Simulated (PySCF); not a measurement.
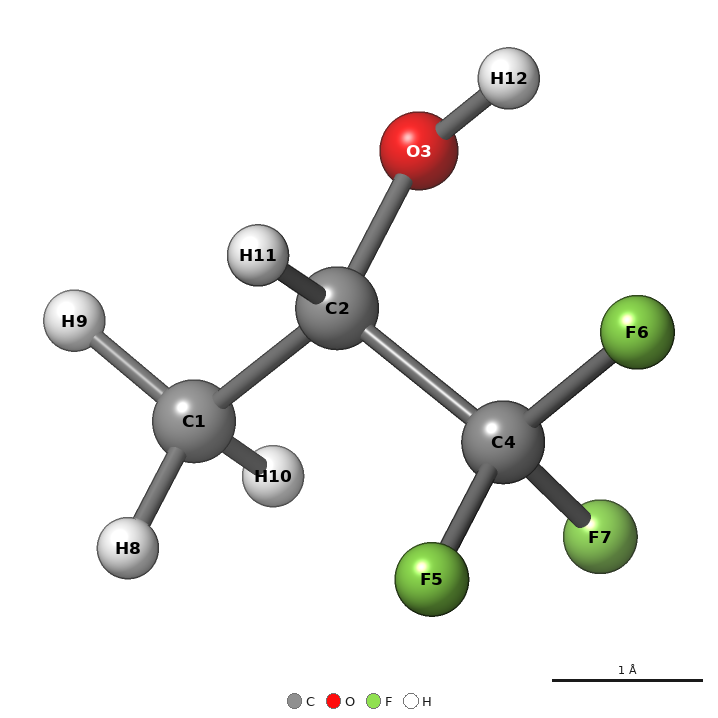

The atoms are numbered. Computed geometry: PBE0-D3(BJ)/def2-SVP optimisation. No frequency run is at hand to confirm it as a minimum.

List the bonds and their lengths.

```csv
bond,length (Å),order
C1–C2,1.511,single
C1–H8,1.098,single
C1–H9,1.098,single
C1–H10,1.099,single
C2–O3,1.396,single
C2–C4,1.524,single
C2–H11,1.109,single
O3–H12,0.964,single
C4–F5,1.335,single
C4–F6,1.344,single
C4–F7,1.331,single
```

The PBE0-D3(BJ)/def2-SVP geometry optimisation behind this (12 atoms in its input) took 74 s of wall time on one thread (processor not recorded).
